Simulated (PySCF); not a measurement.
NMR shielding calculation of C$_{6}$H$_{14}$O

C$_{6}$H$_{14}$O, computed with GIAO wB97X-D/pcSseg-1 NMR shielding, non-relativistic, IEF-PCM chloroform (PySCF 2.14.0).

The geometry comes from this level: PBE0-D3(BJ)/def2-SVP. Figures and captions count atoms from 1; the log counts them from 0 in places.

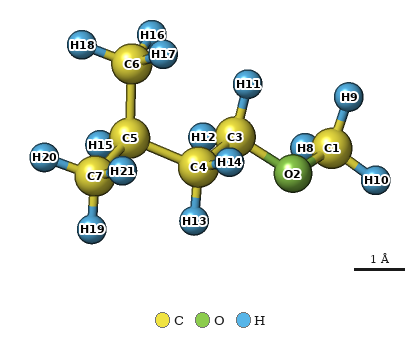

The structure as given in the input (ball-and-stick view, seen at a tilt; atoms are numbered from 1 in the order of the input). Bond lengths as drawn: C–C 1.51 to 1.53 Å, C–H 1.10 to 1.11 Å and C–O 1.39 to 1.40 Å.

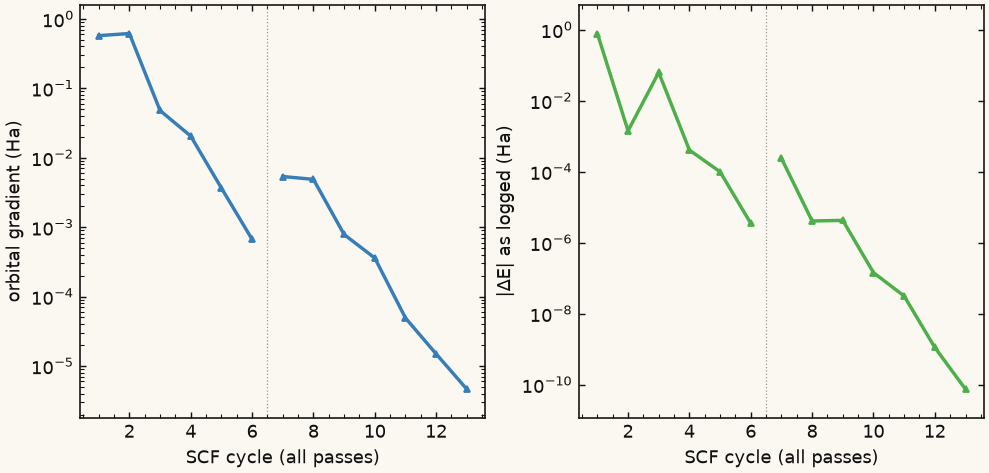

Convergence of the self-consistent field: orbital gradient and size of the energy change against the SCF cycle. The dotted line marks the change from a coarse to the final integration grid. The first 6 cycles use a coarse grid, the final grid takes over at cycle 7, and the field converges after 13 cycles in all.

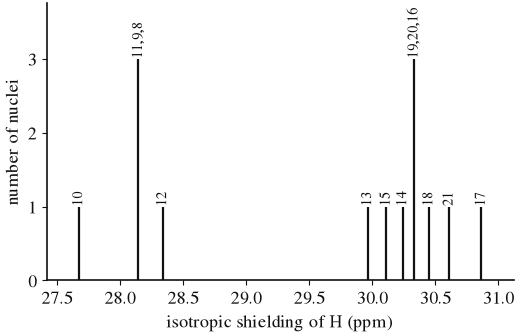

Isotropic shieldings of the hydrogen nuclei in this fixed geometry, labelled by atom number; shielding grows to the right, so chemical shift grows to the left. The least shielded is H10 (27.7 ppm), the most shielded H17 (30.9 ppm).

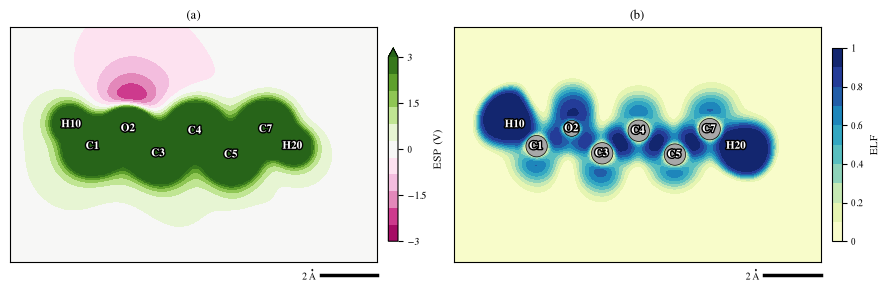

(a) electrostatic potential; (b) ELF on the plane of atoms C3, C4 and C5. Grey discs, where drawn, cover atomic cores. The section cuts through C, O and H sites. C–O (1.39 Å): the ELF peaks at about 0.90 between the atoms (a shared but strongly polarised pair). C–C (1.51 Å): the ELF peaks at about 0.95 between the atoms, which marks a covalent bond. C–H (1.10 Å): the ELF climbs to about 1 towards the hydrogen, as it does in any bond to H; a covalent bond by its length.

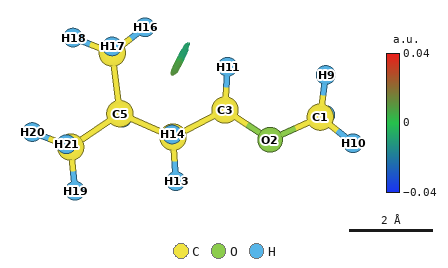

Non-covalent interaction (NCI) plot: the surface where the reduced density gradient is 0.5, for densities under 0.05 a.u., coloured by sign(λ₂)ρ; seen face on.

These pictures come from the run below.

The input:
```
{"job": {"xc": "wB97X-D", "basis": "pcSseg-1", "solvent": "chloroform", "kind": "nmr", "pop": true}, "charge": 0, "multiplicity": 1}
C      3.500881    -0.003247     0.531044
O      2.240879    -0.293269     1.042352
C      1.198492     0.302398     0.326604
C     -0.113407    -0.037147     1.001254
C     -1.362590     0.392317     0.232409
C     -1.425924     1.901320     0.013444
C     -2.618281    -0.103650     0.940903
H      3.619112    -0.353536    -0.515038
H      3.717400     1.085233     0.546151
H      4.247478    -0.515158     1.154952
H      1.347941     1.401363     0.276767
H      1.190300    -0.061031    -0.725063
H     -0.131621    -1.129326     1.152937
H     -0.120915     0.413353     2.009762
H     -1.324397    -0.092200    -0.761937
H     -0.582935     2.273015    -0.588173
H     -1.410169     2.436379     0.977845
H     -2.352244     2.186118    -0.509149
H     -2.599754    -1.195982     1.077180
H     -3.526373     0.150795     0.372938
H     -2.710802     0.354363     1.939631
```

The first line tells a small driver script what to run in PySCF; the rest is the geometry in Å.

Command:
```bash
OMP_NUM_THREADS=1 python <driver script> task.json out
```

Output:
```
coarse grid: 16288 points
cycle   1  E = -312.0248825283  dE =  7.775e-01  |g| = 5.727e-01  |ddm| = 3.684e+00
cycle   2  E = -312.0262941868  dE = -1.412e-03  |g| = 6.147e-01  |ddm| = 7.698e-01
cycle   3  E = -312.0885523625  dE = -6.226e-02  |g| = 4.784e-02  |ddm| = 3.943e-01
cycle   4  E = -312.0889565982  dE = -4.042e-04  |g| = 2.046e-02  |ddm| = 4.355e-02
cycle   5  E = -312.0890551998  dE = -9.860e-05  |g| = 3.652e-03  |ddm| = 1.895e-02
cycle   6  E = -312.0890586864  dE = -3.487e-06  |g| = 6.663e-04  |ddm| = 3.711e-03
final grid: 153664 points
cycle   7  E = -312.1462414217  dE = -2.366e-04  |g| = 5.358e-03  |ddm| = 4.467e-02
cycle   8  E = -312.1462454790  dE = -4.057e-06  |g| = 4.874e-03  |ddm| = 9.978e-03
cycle   9  E = -312.1462496979  dE = -4.219e-06  |g| = 7.831e-04  |ddm| = 3.321e-03
cycle  10  E = -312.1462498403  dE = -1.424e-07  |g| = 3.587e-04  |ddm| = 1.339e-03
cycle  11  E = -312.1462498715  dE = -3.120e-08  |g| = 4.909e-05  |ddm| = 3.818e-04
cycle  12  E = -312.1462498726  dE = -1.107e-09  |g| = 1.490e-05  |ddm| = 1.398e-04
cycle  13  E = -312.1462498726  dE = -7.390e-11  |g| = 4.630e-06  |ddm| = 2.838e-05
converged SCF energy = -312.1462498726

GIAO shielding tensors (ppm)
atom      isotropic    diamagn.    paramagn.     s11        s22        s33       span
  0 C      125.166     241.447    -116.281     95.110     97.696    182.690     87.580
  1 O      318.455     397.931     -79.476    293.425    320.765    341.176     47.750
  2 C      110.779     249.292    -138.513     77.193     92.920    162.226     85.034
  3 C      144.192     249.867    -105.675    122.433    139.987    170.156     47.723
  4 C      157.522     245.351     -87.829    153.480    156.593    162.491      9.011
  5 C      162.465     248.102     -85.637    149.355    153.950    184.091     34.736
  6 C      158.913     245.767     -86.854    139.059    151.448    186.233     47.174
  7 H       28.161      28.399      -0.237     24.546     25.627     34.311      9.766
  8 H       28.152      27.603       0.548     24.492     25.783     34.180      9.688
  9 H       27.672      26.480       1.192     23.615     25.080     34.321     10.705
 10 H       28.126      33.712      -5.586     23.551     28.797     32.029      8.478
 11 H       28.338      34.138      -5.801     24.342     29.554     31.116      6.774
 12 H       29.963      33.877      -3.914     25.083     30.733     34.073      8.990
 13 H       30.241      33.378      -3.137     26.739     30.718     33.266      6.527
 14 H       30.110      33.659      -3.548     26.921     28.367     35.043      8.122
 15 H       30.349      31.655      -1.305     25.014     29.796     36.238     11.224
 16 H       30.864      30.671       0.193     27.884     28.527     36.183      8.299
 17 H       30.448      29.797       0.651     26.153     28.044     37.148     10.995
 18 H       30.307      29.722       0.584     25.864     28.157     36.898     11.034
 19 H       30.329      28.734       1.596     26.054     27.788     37.145     11.091
 20 H       30.609      29.413       1.196     27.319     28.677     35.830      8.511
```

Key numbers:

```tsv
quantity	value
outcome	converged
total energy	−312.146250 hartree
HOMO	−9.25 eV
LUMO	3.39 eV
dipole moment	1.53 D
isotropic shielding, C	110.8 to 162.5 ppm
isotropic shielding, O	318.5 ppm
isotropic shielding, H	27.7 to 30.9 ppm
hardware	1 CPU thread, shared host
wall time	40 s
peak memory	1.1 GiB
```

Hardware used: one thread of AMD EPYC 9R45. The machine was shared with other jobs.
